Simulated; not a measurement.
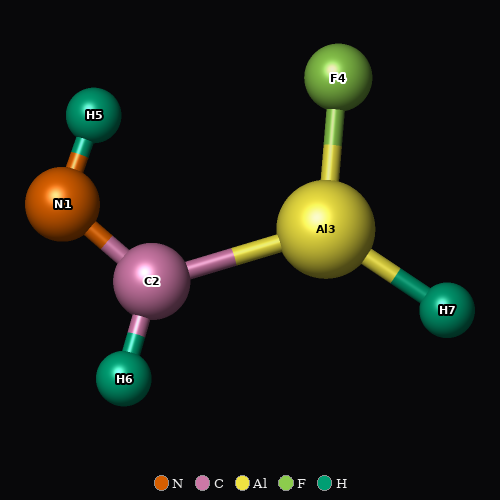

The system is CH3AlFN, SMILES N=[CH][AlH][F]; the picture shows the reference structure. The first coordinate is: dihedral N1–C2–Al3–F4; the second: dihedral H5–N1–C2–Al3. Nothing is relaxed (all other coordinates rigid). The scan uses a 12 × 12 grid; 74 points were computed and 70 follow by symmetry. Points are written as (first, second). Energies: kJ/mol, counted from the lowest grid point. The dihedral twists a double bond; near 90° a spin-restricted reference is unreliable. Theory: RKS PBE0-D4/def2-TZVP.

Its coordinates:

```xyz
7

N    -0.8874    1.4531    0.2959
C     0.1054    0.7162    0.6076
Al    0.4782   -0.9895   -0.3086
F    -0.6353   -1.3076   -1.4865
H    -1.4334    1.0420   -0.4659
H     0.7297    1.1083    1.4221
H     1.6428   -2.0225   -0.0647
```

Range: dihedral N1–C2–Al3–F4 from −180 to 150°; dihedral H5–N1–C2–Al3 from −180 to 150°.

What landscape does the calculation give?

Answer. The lowest grid point is at (0°, 0°). Higher local minima lie near (−180°, −180°) (3.6 kJ/mol above the lowest at that grid point); (−180°, 0°) (3.7 kJ/mol above the lowest at that grid point). The highest grid point, (−30°, −90°), lies 232 kJ/mol above the lowest. On the interpolated surface the easiest way out of the lowest well to the well at (−180°, 0°) passes a barrier of about 17 kJ/mol. Round the minimum the valley is somewhat tilted: raising dihedral N1–C2–Al3–F4 shifts the best value of dihedral H5–N1–C2–Al3 downwards (coupling k₁₂/√(k₁₁k₂₂) about 0.2).

| dihedral H5–N1–C2–Al3 ↓, dihedral N1–C2–Al3–F4 → | −180 | −150 | −120 | −90 | −60 | −30 | 0 | 30 | 60 | 90 | 120 | 150 |
| --- | --- | --- | --- | --- | --- | --- | --- | --- | --- | --- | --- | --- |
| 150 | 36 | 35 | 38 | 42 | 44 | 45 | 45 | 46 | 47 | 48 | 45 | 40 |
| 120 | 129 | 125 | 126 | 131 | 135 | 137 | 137 | 137 | 140 | 142 | 141 | 135 |
| 90 | 225 | 224 | 223 | 225 | 227 | 230 | 232 | 232 | 231 | 229 | 227 | 226 |
| 60 | 135 | 142 | 147 | 145 | 138 | 133 | 135 | 141 | 144 | 140 | 134 | 131 |
| 30 | 39 | 45 | 51 | 51 | 44 | 37 | 36 | 43 | 49 | 48 | 42 | 38 |
| 0 | 4 | 7 | 13 | 17 | 13 | 5 | 0 | 5 | 13 | 17 | 13 | 7 |
| −30 | 39 | 38 | 42 | 48 | 49 | 43 | 36 | 37 | 44 | 51 | 51 | 45 |
| −60 | 135 | 131 | 134 | 140 | 144 | 141 | 135 | 133 | 138 | 145 | 147 | 142 |
| −90 | 225 | 226 | 227 | 229 | 231 | 232 | 232 | 230 | 227 | 225 | 223 | 224 |
| −120 | 129 | 135 | 141 | 142 | 140 | 137 | 137 | 137 | 135 | 131 | 126 | 125 |
| −150 | 36 | 40 | 45 | 48 | 47 | 46 | 45 | 45 | 44 | 42 | 38 | 35 |
| −180 | 4 | 5 | 9 | 12 | 13 | 13 | 13 | 13 | 13 | 12 | 9 | 5 |

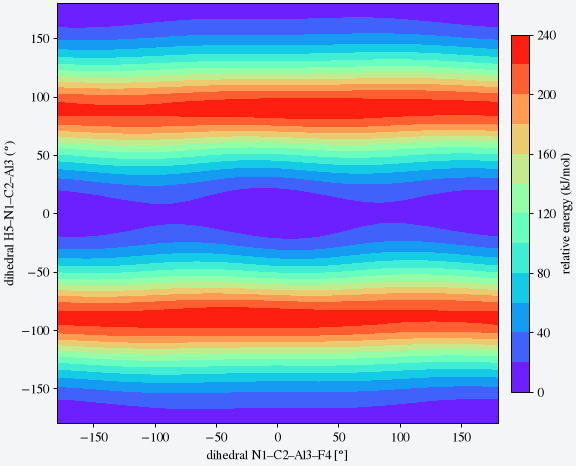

In the figure: filled contours. Between grid points the surface is interpolated.

The whole map (74 points run) took 6.3 min on 1 thread of Arm Neoverse V1 (shared host).
